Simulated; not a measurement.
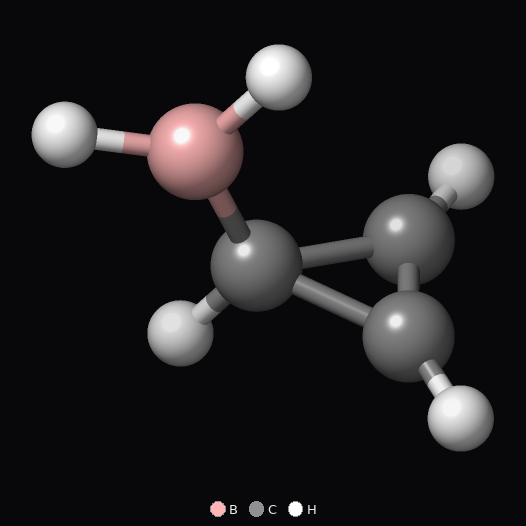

Rendered structure (ball-and-stick style). Every bond is drawn as one stick, whatever its order.

Computed geometry: PBE0-D4/def2-TZVP optimisation. No frequency run is at hand to confirm it as a minimum.

What does the picture show?

It has 9 atoms: 3 carbon, 5 hydrogen and 1 boron (C3H5B). The point group is Cs. Coordination, clear cases only: 1 B trigonal planar.

More results for the same structure follow; atom numbers are the same in all pictures, views and colours differ.

**Geometry**

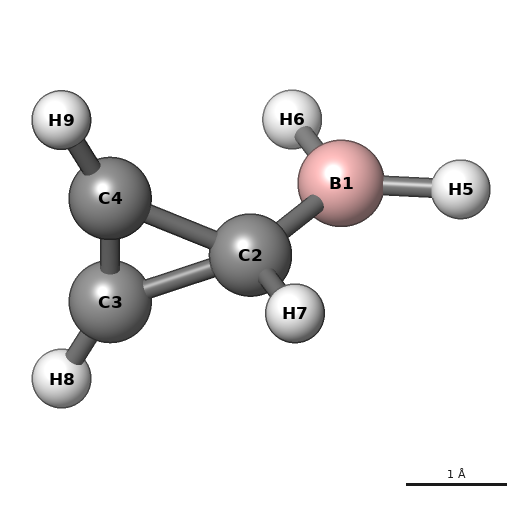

The atoms are numbered. No frequency run is at hand to confirm it as a minimum.

Estimate the angles C2–B1–H5, C2–B1–H6, B1–C2–C3, B1–C2–H7, C3–C2–C4, C3–C2–H7, C2–C3–C4, C2–C3–H8, C4–C3–H8.

```tsv
angle	degrees
C2–B1–H5	121.4
C2–B1–H6	119.3
B1–C2–C3	119.7
B1–C2–H7	119.4
C3–C2–C4	48.6
C3–C2–H7	115.1
C2–C3–C4	65.7
C2–C3–H8	141.3
C4–C3–H8	153.0
```

**Dipole moment**

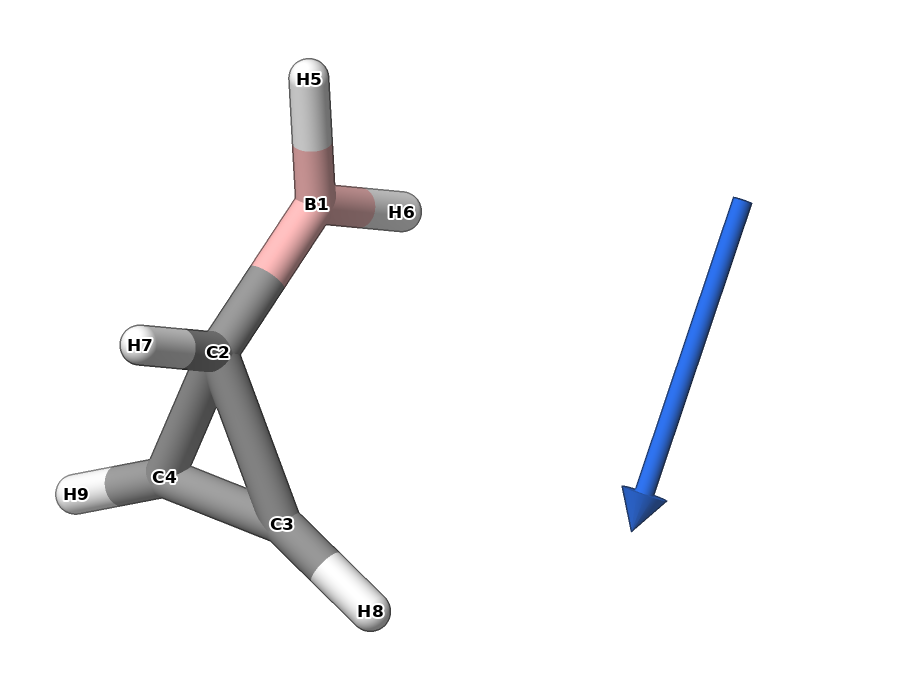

The arrow beside the molecule shows the direction of the dipole moment, from the negative to the positive end (its length means nothing). No frequency run is at hand to confirm it as a minimum. Properties computed with RKS PBE0-D4/def2-TZVP.

> Estimate the dipole moment.

1.63 D; it points from the side of H5 to the side of H8, H9 (the outermost atoms at the two ends).

**Charges**

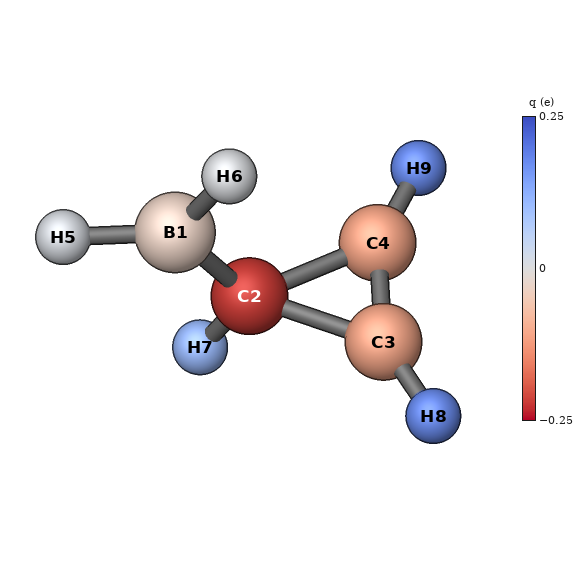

Atoms are coloured by their Mulliken charges. No frequency run is at hand to confirm it as a minimum. Level of theory: RKS PBE0-D4/def2-TZVP.

List the Mulliken charges.

| atom | value (e) |
| --- | --- |
| B1 | −0.03 |
| C2 | −0.22 |
| C3 | −0.11 |
| C4 | −0.11 |
| H5 | 0.01 |
| H6 | 0.00 |
| H7 | 0.10 |
| H8 | 0.17 |
| H9 | 0.17 |

**Electronic properties**

No frequency run is at hand to confirm it as a minimum. Level of theory: RHF-CCSD(T), frozen core/def2-TZVPP.

> What is the T1 diagnostic?

0.011.

Mulliken values depend strongly on the basis set and can even reverse the polarity of a bond.

Wall times with 9 atoms in the input: PBE0-D4/def2-TZVP, 21 s; CCSD(T)/def2-TZVPP, 48 s. They ran on 2 threads of Arm Neoverse V1. Launch command: `dft run in.yaml --threads 2 --pin off --events-out ev --progress --plain --max-ram 4352MiB`. This isn't a like-for-like benchmark. The hosts were shared with other jobs. The program was a development build.
